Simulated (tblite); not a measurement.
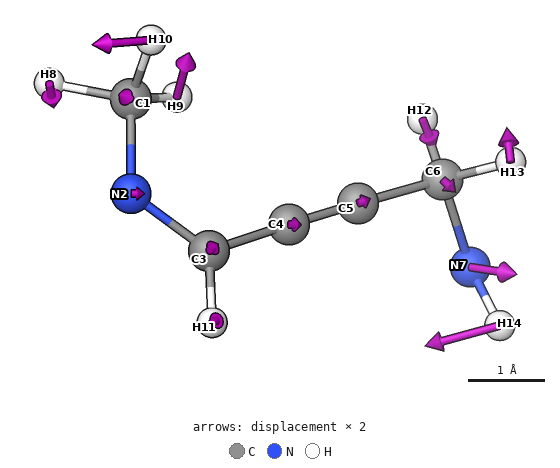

A relaxation of C₅H₇N₂ (multiplicity 2). The starting structure is drawn; purple arrows show the displacements, magnified 2 times. The two geometries are superimposed by the best rigid fit.

A ball-and-stick model, seen at a tilt.

Theory: GFN2-xTB geometry optimisation, gas phase in tblite 0.8.0. 

Question: Which element moves most?

Answer: Hydrogen: up to 0.53 Å, against 0.39 Å for nitrogen.

Question: What did the optimiser do to the structure, and how much energy did it gain?

Answer: The energy falls by 10.2 kcal/mol in 79 geometry steps. H14 moves most after the best rigid fit: 0.53 Å. Largest moves by element: H 0.53 Å, N 0.39 Å, C 0.14 Å. Near-neighbour distances that change, for instance: C6–N7 1.472 → 1.396 Å, N2–C3 1.305 → 1.262 Å, N7–H14 1.059 → 1.017 Å, C1–H10 1.129 → 1.092 Å. Among the angles between lasting bonds that change: H12–C6–H13 113.3° → 103.2°, C5–C6–N7 110.9° → 118.2°, C4–C5–C6 178.9° → 172.6°. Among other motions, groups turn about C6–N7 by about 65°, C1–N2 by about 20°. The run took 0.41 s on 1 thread of Arm Neoverse V1 (shared host).
